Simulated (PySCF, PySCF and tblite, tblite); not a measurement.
**C₅H₁₁ClSi: a path driven as ring inversion, and NMR exchange**

Aim: the barrier and rate of ring inversion in C₅H₁₁ClSi (`Cl[SiH]1CCCCC1`), and what it does to NMR lines.

Computed with tblite 0.8.0 (tight binding) and PySCF 2.14.0 (DFT, with response routines of our own); each step states its level. Atoms count from 0 throughout.

## 1. The molecule as given

18 atoms, charge 0, multiplicity 1; geometry from: force field or distance geometry start.

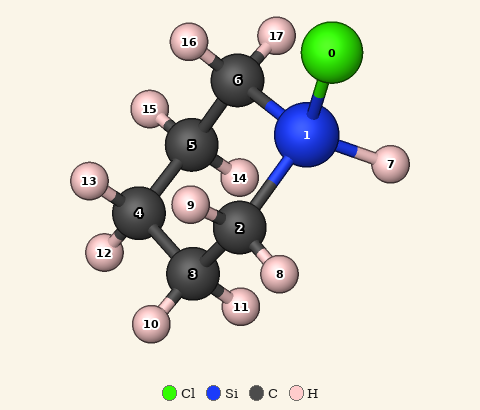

The starting geometry (chlorine green, silicon blue, carbon dark grey, hydrogen pink), atoms numbered.

## 2. GFN2-xTB relaxation, start minimum

The job: settings as JSON, then the geometry in Å.

```
{"job": {"xc": "GFN2-xTB", "basis": "xTB", "kind": "relax"}, "charge": 0, "multiplicity": 1}
Cl     3.077600     1.720000    -0.135700
Si     1.410700     0.782500     0.596600
C     -0.144500     1.597200    -0.013700
C     -1.389500     0.702000     0.083000
C     -1.218900    -0.668900    -0.595000
C     -0.136600    -1.550100     0.032800
C      1.284500    -0.962000    -0.085000
H      1.476300     0.776000     2.094500
H     -0.324600     2.525100     0.539700
H     -0.016300     1.877400    -1.063800
H     -2.247000     1.212800    -0.358500
H     -1.644900     0.527900     1.149200
H     -2.178100    -1.202200    -0.540300
H     -0.993100    -0.517700    -1.669000
H     -0.383500    -1.710900     1.093100
H     -0.147400    -2.531400    -0.438400
H      1.573300    -0.945900    -1.135700
H      1.993200    -1.625400     0.434700
```

The run is started by

```
> OMP_NUM_THREADS=1 python ens_run.py task.json out
```

The driver reads the study from task.json and runs its stages one after another.

The program printed:

```text
step      E/eV     max force
  0    -616.14158    1.096
  1    -616.18092    0.337
  2    -616.18910    0.227
  3    -616.19559    0.286
  4    -616.20281    0.364
  5    -616.20982    0.250
  6    -616.21356    0.152
  7    -616.21543    0.102
  8    -616.21662    0.088
  9    -616.21758    0.076
 10    -616.21843    0.087
 11    -616.21936    0.086
 12    -616.22049    0.122
 13    -616.22168    0.121
 14    -616.22265    0.068
 15    -616.22343    0.069
 16    -616.22428    0.068
 17    -616.22529    0.107
 18    -616.22614    0.090
 19    -616.22660    0.040
 20    -616.22683    0.036
 21    -616.22704    0.036
 22    -616.22723    0.035
 23    -616.22735    0.020
 24    -616.22740    0.017
 25    -616.22743    0.013
 26    -616.22746    0.014
 27    -616.22749    0.013
 28    -616.22752    0.011
 29    -616.22753    0.012
 30    -616.22755    0.010
 31    -616.22756    0.007
 32    -616.22757    0.006
 33    -616.22757    0.004
 34    -616.22757    0.004
 35    -616.22758    0.004
 36    -616.22758    0.003
```

Run time: 0.22 s. Hardware: 1 thread of Intel Xeon 6975P-C, shared host.

Gain 0.086 eV; displacement 0.06 Å root mean square.

## 3. Relaxed scan, ring torsion 4 driven

The job: settings as JSON, then the geometry in Å.

```
{"job": {"xc": "GFN2-xTB", "basis": "xTB", "coordinate": [["t", [4, 5, 6, 1], 1.0]], "kind": "drive"}, "charge": 0, "multiplicity": 1}
Cl     3.056998     1.712742    -0.081071
Si     1.396162     0.766655     0.598343
C     -0.176623     1.620795    -0.036650
C     -1.380484     0.690184     0.109892
C     -1.182437    -0.646123    -0.602922
C     -0.133506    -1.539373     0.056665
C      1.286629    -0.995734    -0.100797
H      1.452256     0.761772     2.063960
H     -0.374491     2.552237     0.495778
H     -0.062654     1.886437    -1.090352
H     -2.267644     1.180482    -0.300124
H     -1.569863     0.504052     1.169582
H     -2.136355    -1.179472    -0.614191
H     -0.895802    -0.461173    -1.640979
H     -0.368748    -1.640796     1.118716
H     -0.189412    -2.536851    -0.387871
H      1.549432    -0.998397    -1.161424
H      1.987784    -1.671121     0.391789
```

The program printed:

```text
point  coordinate     E/eV
  0     43.100     -616.18865
  1     29.100     -616.11046
  2     14.600     -616.03736
  3      0.000     -616.01107
  4    -14.200     -616.01558
  5    -28.300     -616.02375
  6    -42.200     -616.01297
  7    -57.000     -616.02144
```

Wall time 2.6 s (1 thread of Intel Xeon 6975P-C, shared host).

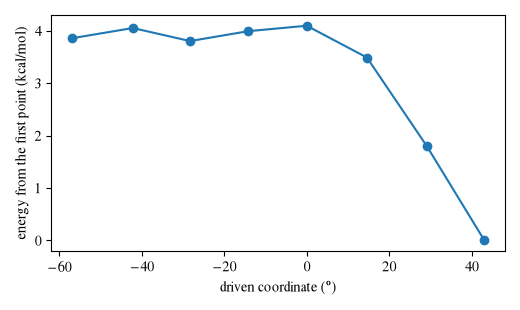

Energy along the scan.

## 4. Relaxed scan, ring torsion 1 driven

The job: settings as JSON, then the geometry in Å.

```
{"job": {"xc": "GFN2-xTB", "basis": "xTB", "coordinate": [["t", [1, 2, 3, 4], 1.0]], "kind": "drive"}, "charge": 0, "multiplicity": 1}
Cl     3.057532     1.128806    -0.734886
Si     1.494324     0.759203     0.500562
C     -0.098202     1.562097    -0.160610
C     -1.286857     0.715963     0.297233
C     -1.343059    -0.666715    -0.365639
C      0.015701    -1.323917    -0.635329
C      1.036360    -1.089462     0.480611
H      1.849597     1.234455     1.839739
H     -0.220078     2.579710     0.211446
H     -0.096251     1.628409    -1.249818
H     -2.221976     1.238782     0.081246
H     -1.230955     0.598009     1.381611
H     -1.938176    -1.322450     0.274635
H     -1.870052    -0.585995    -1.319443
H     -0.144093    -2.396233    -0.774780
H      0.426840    -0.939912    -1.572003
H      1.907767    -1.721649     0.306532
H      0.608892    -1.401974     1.433325
```

The program printed:

```text
point  coordinate     E/eV
  0    -55.000     -616.01266
  1    -40.300     -616.03933
  2    -26.700     -616.05365
  3    -13.000     -616.04157
  4      1.000     -616.02845
  5     15.100     -616.03396
  6     29.400     -616.09390
  7     43.100     -616.15582
  8     56.400     -616.19070
```

Run time: 2.6 s. Hardware: 1 thread of Intel Xeon 6975P-C, shared host.

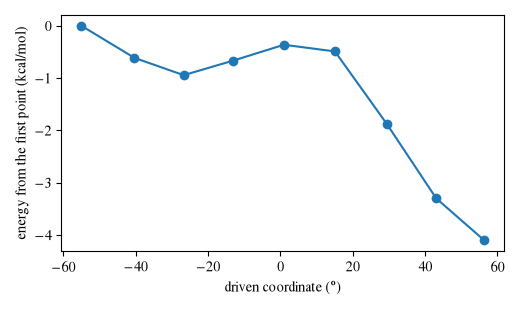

Energy along the scan.

## 5. Nudged elastic band, leg 1

The job: settings as JSON, then the geometry in Å.

```
{"job": {"xc": "GFN2-xTB", "basis": "xTB", "kind": "neb"}, "charge": 0, "multiplicity": 1}
Cl     3.056998     1.712742    -0.081071
Si     1.396162     0.766655     0.598343
C     -0.176623     1.620795    -0.036650
C     -1.380484     0.690184     0.109892
C     -1.182437    -0.646123    -0.602922
C     -0.133506    -1.539373     0.056665
C      1.286629    -0.995734    -0.100797
H      1.452256     0.761772     2.063960
H     -0.374491     2.552237     0.495778
H     -0.062654     1.886437    -1.090352
H     -2.267644     1.180482    -0.300124
H     -1.569863     0.504052     1.169582
H     -2.136355    -1.179472    -0.614191
H     -0.895802    -0.461173    -1.640979
H     -0.368748    -1.640796     1.118716
H     -0.189412    -2.536851    -0.387871
H      1.549432    -0.998397    -1.161424
H      1.987784    -1.671121     0.391789
```

The program printed:

```text
image   E - E0 / eV
  0       0.0000
  1       0.0309
  2       0.0964
  3       0.1714
  4       0.2185
  5       0.2142
  6       0.2015
```

It took 1.5 s on 1 thread of Intel Xeon 6975P-C, shared host; peak memory 0.2 GiB.

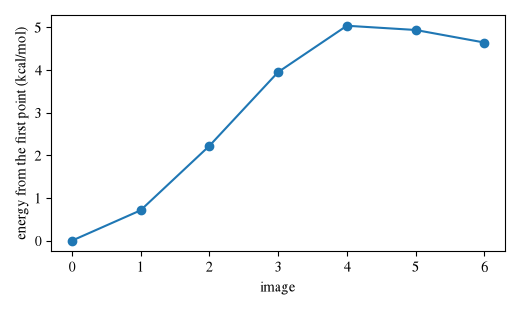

Energy along the band.

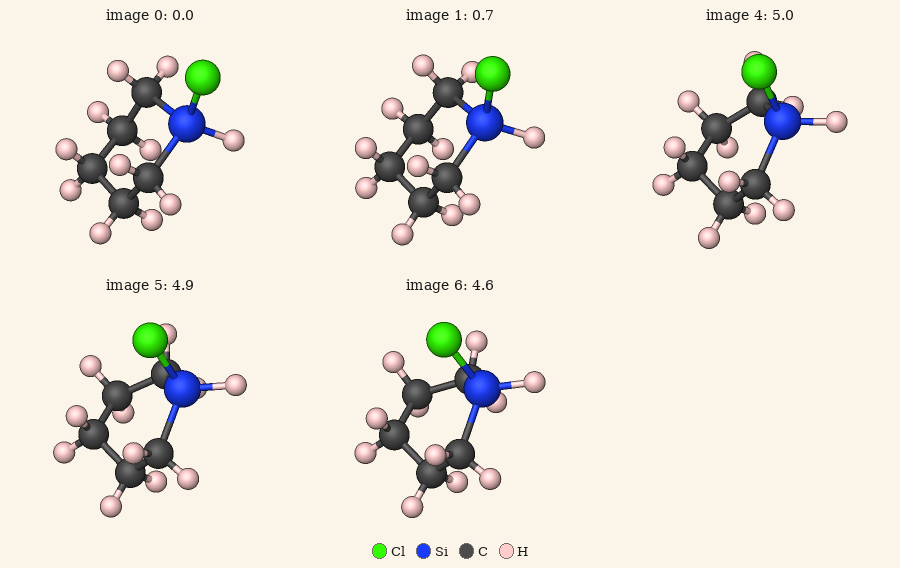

Images along the band, with energies in kcal/mol.

## 6. Saddle search, leg 1

The job: settings as JSON, then the geometry in Å.

```
{"job": {"xc": "GFN2-xTB", "basis": "xTB", "kind": "saddle"}, "charge": 0, "multiplicity": 1}
Cl     2.631095     1.358461    -1.218606
Si     1.440732     0.834941     0.341626
C     -0.261720     1.664350     0.158663
C     -1.370118     0.615046     0.218750
C     -1.090000    -0.525601    -0.758392
C     -0.144505    -1.582288    -0.187872
C      1.193835    -1.055999     0.369441
H      2.126392     1.267283     1.564579
H     -0.421001     2.415019     0.932494
H     -0.327675     2.187089    -0.797588
H     -2.328198     1.081830    -0.021733
H     -1.446278     0.213743     1.231283
H     -2.026615    -1.023183    -1.021716
H     -0.669784    -0.110141    -1.677077
H     -0.673280    -2.113545     0.606398
H      0.056660    -2.310228    -0.976781
H      2.016741    -1.529615    -0.167063
H      1.293720    -1.387166     1.403594
```

The program printed:

```text
step      E/eV     max force
  0    -616.00907   0.0266
  1    -616.00986   0.0315
  2    -616.01029   0.0669
  3    -616.01027   0.0156
  4    -616.01070   0.0224
  5    -616.01110   0.0273
  6    -616.01120   0.0014
lowest wavenumbers (cm-1): -89.8 73.1 144.6 187.7 278.7 327.8
```

It took 3.6 s on 1 thread of Intel Xeon 6975P-C, shared host; peak memory 0.2 GiB.

Point group C1; 1 imaginary mode, 90i cm⁻¹, carried by C6, C5, H17, H16. Steps downhill from it reached both ends.

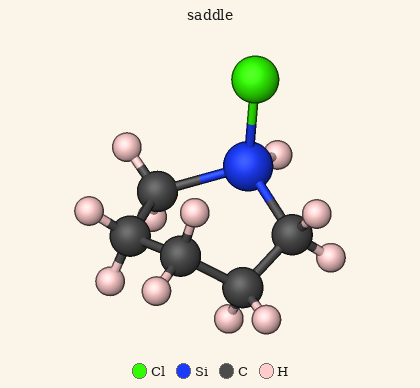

The saddle point.

## 7. Nudged elastic band, leg 2

The job: settings as JSON, then the geometry in Å.

```
{"job": {"xc": "GFN2-xTB", "basis": "xTB", "kind": "neb"}, "charge": 0, "multiplicity": 1}
Cl     2.363536     1.040934    -1.590859
Si     1.471340     0.823558     0.216623
C     -0.248097     1.647164     0.230710
C     -1.344280     0.577691     0.259143
C     -1.072113    -0.511648    -0.777764
C     -0.046969    -1.557098    -0.316372
C      1.076928    -1.001445     0.571746
H      2.379628     1.379764     1.222473
H     -0.363979     2.309768     1.088515
H     -0.382995     2.266440    -0.657790
H     -2.310220     1.045084     0.052535
H     -1.404084     0.130389     1.252898
H     -2.002236    -1.027047    -1.027295
H     -0.714886    -0.029126    -1.690654
H     -0.563580    -2.349211     0.231649
H      0.391407    -2.015026    -1.205024
H      1.956447    -1.637825     0.474782
H      0.771600    -1.069554     1.616973
```

The program printed:

```text
image   E - E0 / eV
  0       0.0000
  1       0.0113
  2       0.0386
  3       0.0261
  4       0.0099
  5      -0.0119
  6      -0.0251
```

It took 1 s on 1 thread of Intel Xeon 6975P-C, shared host; peak memory 0.2 GiB.

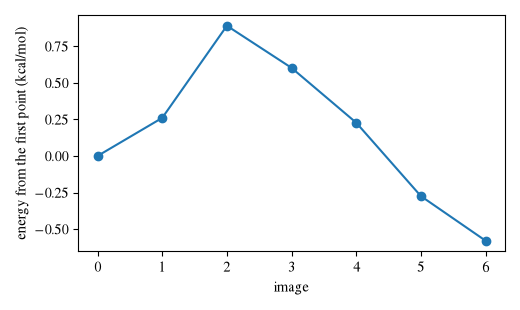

Energy along the band.

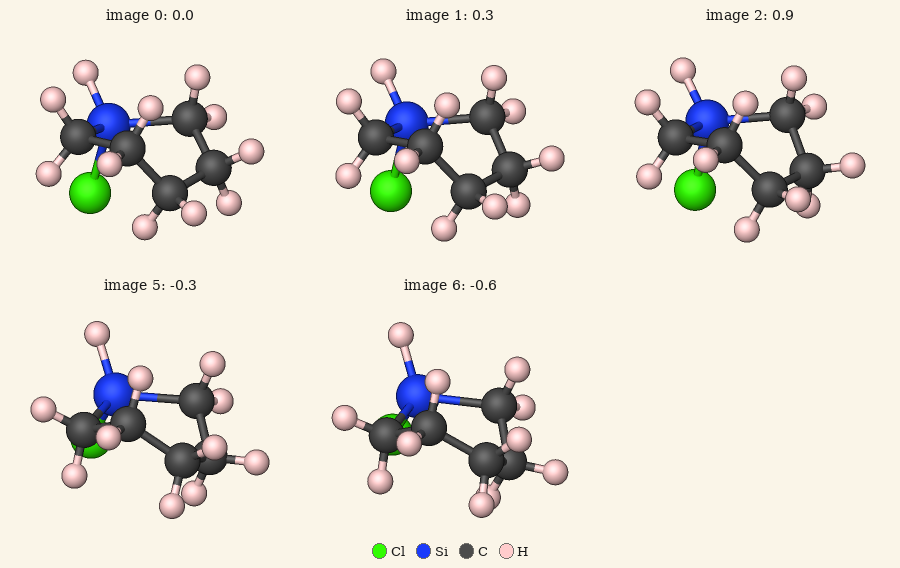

Images along the band, with energies in kcal/mol.

## 8. Saddle search, leg 2

The job: settings as JSON, then the geometry in Å.

```
{"job": {"xc": "GFN2-xTB", "basis": "xTB", "kind": "saddle"}, "charge": 0, "multiplicity": 1}
Cl     2.423728     0.864672    -1.544508
Si     1.504105     0.796450     0.261752
C     -0.203438     1.637628     0.179328
C     -1.316642     0.591079     0.298598
C     -1.151777    -0.554010    -0.702229
C      0.048929    -1.490664    -0.440052
C      1.004890    -0.994468     0.649483
H      2.420691     1.382567     1.239882
H     -0.318365     2.366664     0.981614
H     -0.325242     2.184246    -0.757613
H     -2.280008     1.075192     0.116446
H     -1.344160     0.193777     1.314498
H     -2.068511    -1.147903    -0.700034
H     -1.059117    -0.112092    -1.696853
H     -0.316213    -2.484206    -0.167952
H      0.619038    -1.605472    -1.364824
H      1.857483    -1.670021     0.715389
H      0.504609    -1.033438     1.617076
```

The program printed:

```text
step      E/eV     max force
  0    -615.98752   0.0529
  1    -615.99753   0.0445
  2    -616.00166   0.0770
  3    -616.00261   0.0661
  4    -616.00310   0.0430
  5    -616.00314   0.0382
  6    -616.00321   0.0024
lowest wavenumbers (cm-1): -77.0 82.1 146.1 221.0 288.2 319.5
```

It took 3 s on 1 thread of Intel Xeon 6975P-C, shared host; peak memory 0.2 GiB.

Point group C1; 1 imaginary mode, 77i cm⁻¹, carried by C4, H13, H12, C5. Steps downhill from it reached both ends.

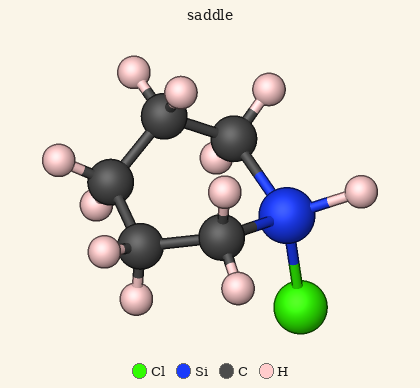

The saddle point.

## 9. Nudged elastic band, leg 3

The job: settings as JSON, then the geometry in Å.

```
{"job": {"xc": "GFN2-xTB", "basis": "xTB", "kind": "neb"}, "charge": 0, "multiplicity": 1}
Cl     3.057532     1.128806    -0.734886
Si     1.494324     0.759203     0.500562
C     -0.098202     1.562097    -0.160610
C     -1.286857     0.715963     0.297233
C     -1.343059    -0.666715    -0.365639
C      0.015701    -1.323917    -0.635329
C      1.036360    -1.089462     0.480611
H      1.849597     1.234455     1.839739
H     -0.220078     2.579710     0.211446
H     -0.096251     1.628409    -1.249818
H     -2.221976     1.238782     0.081246
H     -1.230955     0.598009     1.381611
H     -1.938176    -1.322450     0.274635
H     -1.870052    -0.585995    -1.319443
H     -0.144093    -2.396233    -0.774780
H      0.426840    -0.939912    -1.572003
H      1.907767    -1.721649     0.306532
H      0.608892    -1.401974     1.433325
```

The program printed:

```text
image   E - E0 / eV
  0       0.0000
  1       0.0227
  2       0.0513
  3       0.0474
  4       0.0275
  5       0.0048
  6      -0.0065
```

Wall time 1.6 s (1 thread of Intel Xeon 6975P-C, shared host); peak memory 0.2 GiB.

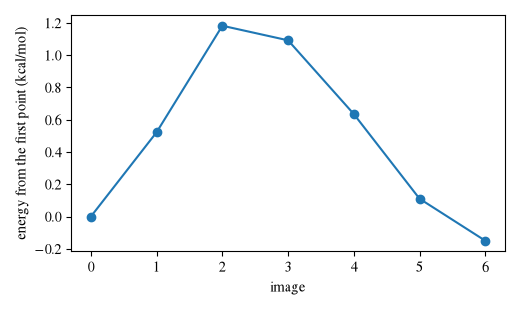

Energy along the band.

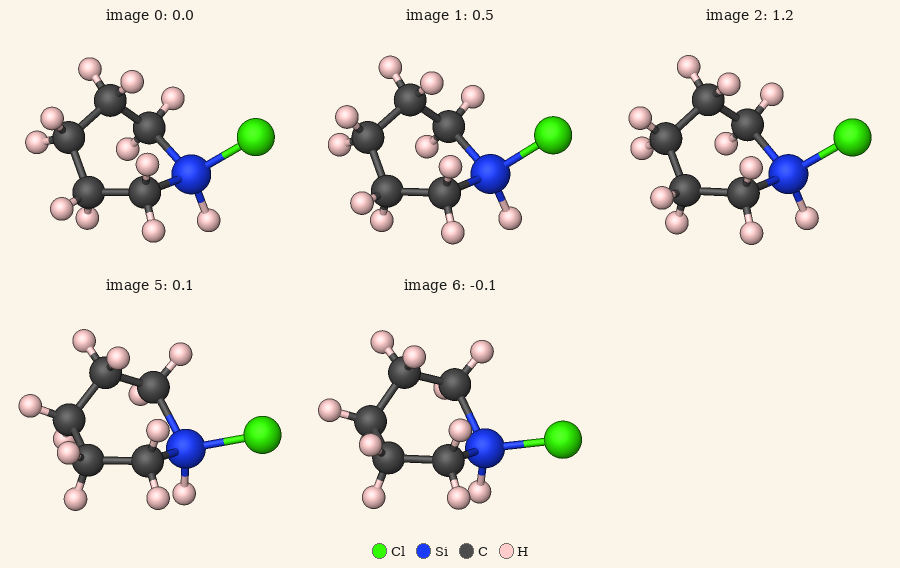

Images along the band, with energies in kcal/mol.

## 10. Saddle search, leg 3

The job: settings as JSON, then the geometry in Å.

```
{"job": {"xc": "GFN2-xTB", "basis": "xTB", "kind": "saddle"}, "charge": 0, "multiplicity": 1}
Cl     3.032987     1.134409    -0.715827
Si     1.499606     0.720803     0.550632
C     -0.070183     1.574246    -0.107241
C     -1.342962     0.769843     0.176192
C     -1.334293    -0.712535    -0.256909
C      0.016673    -1.300260    -0.659986
C      1.070674    -1.126729     0.433928
H      1.905695     1.143978     1.891952
H     -0.195976     2.559725     0.344910
H      0.027460     1.746027    -1.180886
H     -2.179841     1.269221    -0.319044
H     -1.538867     0.819792     1.248795
H     -1.724351    -1.309663     0.571119
H     -2.018156    -0.850945    -1.097003
H     -0.129952    -2.363759    -0.867890
H      0.365363    -0.836508    -1.585373
H      1.946118    -1.732694     0.198130
H      0.670007    -1.504950     1.374500
```

The program printed:

```text
step      E/eV     max force
  0    -615.99998   0.0543
  1    -616.00880   0.0478
  2    -616.01459   0.0743
  3    -616.01840   0.0822
  4    -616.02058   0.0824
  5    -616.02121   0.0876
  6    -616.02218   0.0479
  7    -616.02220   0.0177
  8    -616.02222   0.0020
lowest wavenumbers (cm-1): -79.1 94.2 132.8 220.5 286.2 292.0
```

It took 3 s on 1 thread of Intel Xeon 6975P-C, shared host; peak memory 0.2 GiB.

Point group C1; 1 imaginary mode, 79i cm⁻¹, carried by C4, H13, C6, H12. Steps downhill from it reached both ends.

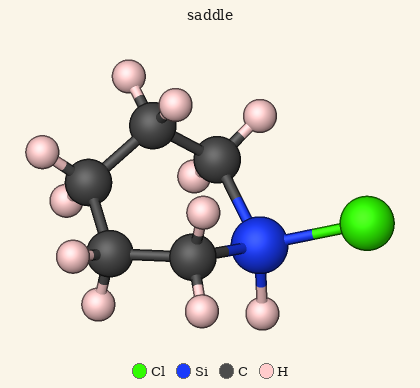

The saddle point.

[end of part 1 of 4]
